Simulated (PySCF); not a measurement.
# C₄H₉AlClN: what the fields show

Input file:

```
{"job": {"kind": "uv", "xc": "CAM-B3LYP", "basis": "def2-SVPD", "nstates": 8, "ntriplets": 3}, "charge": 0, "multiplicity": 1}
C      2.355065     0.764620    -1.229141
C      2.041633    -0.685722    -0.839515
C      0.803725    -0.725863    -0.131346
N     -0.197556    -0.718558     0.428645
Al    -1.463197     0.470146     1.411069
C     -3.212951    -0.497588     1.046533
Cl    -2.900517     0.039316    -0.649627
H      2.415730     1.390992    -0.342721
H      3.305363     0.802411    -1.754606
H      1.576445     1.160065    -1.876206
H      1.960815    -1.316101    -1.729875
H      2.826636    -1.090777    -0.194221
H     -0.870120     0.278564     2.828734
H     -1.141008     1.835565     0.721879
H     -3.303975    -1.586216     0.998424
H     -4.203687    -0.111911     1.300564
```

Run with:

```sh
OMP_NUM_THREADS=1 python probes_run.py task.json out
```

Geometry: GFN2-xTB.

All numbers below come from CAM-B3LYP/def2-SVPD, SCF density, gas phase in PySCF 2.14.0.

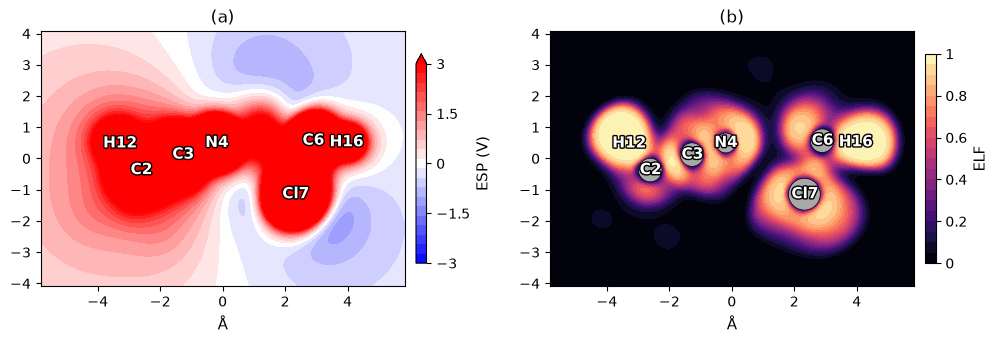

Figure 1. (a) molecular electrostatic potential; (b) ELF on the plane of atoms C3, C2 and H12. Grey discs cover the atomic cores in the ELF map.

What do the fields say about this system?

Atoms in the plane: C, N, Cl and H.
C–N (1.15 Å): the ELF peaks at about 0.85 between the atoms (a multiple bond).
C–C (1.43 Å): the ELF peaks at about 0.95 between the atoms, as expected for localised, covalent bonding.
C–Cl (1.81 Å): the ELF peaks at about 0.85 between the atoms, as expected for a covalent bond.
C–H (1.09 Å): the ELF climbs to about 1 towards the hydrogen, as it does in any bond to H: a covalent bond by its length.
The ELF also peaks beside Cl7, away from the bonds: lone-pair regions.
In this plane, outside the dense part of the molecule, the potential is most negative (−1.1 V) near Cl7.

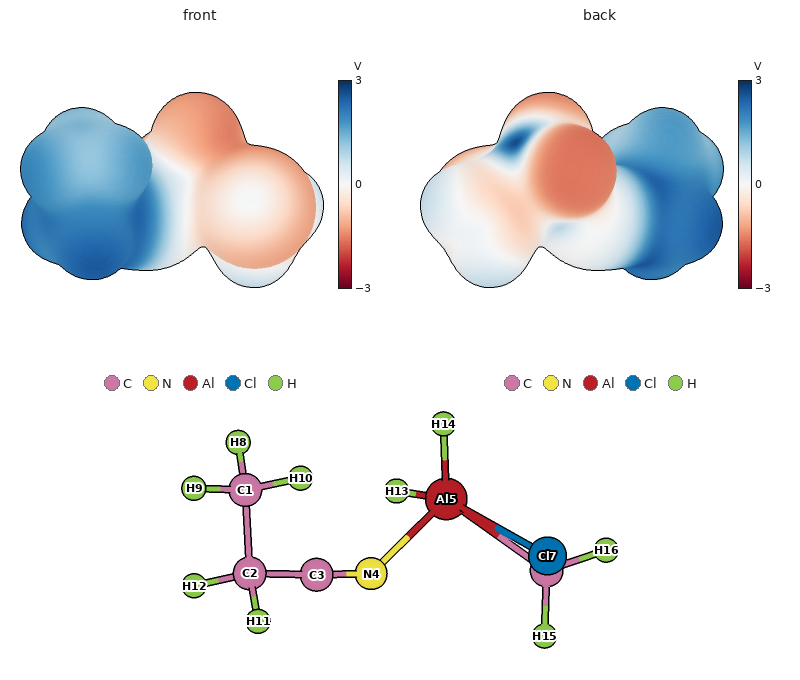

Figure 2. The molecular electrostatic potential painted on the density surface at 0.004 e/bohr³, seen from the front and from behind; the colour scale runs from red (negative) to blue (positive). The bare structure is drawn below in the same view.

Where is the surface potential most negative and most positive?

The most negative region (about −1.6 V) lies over H13, the most positive (about +2.5 V) over the Al, C and H atoms.

How polar is the molecule by this calculation?

Its dipole moment is 7.26 D.

Timing: the TDDFT CAM-B3LYP/def2-SVPD run behind this (16 atoms in its input) needed 69 s of wall time on one thread of Arm Neoverse V1, with a peak memory of 1 GiB. The host was shared, so the time is rough.
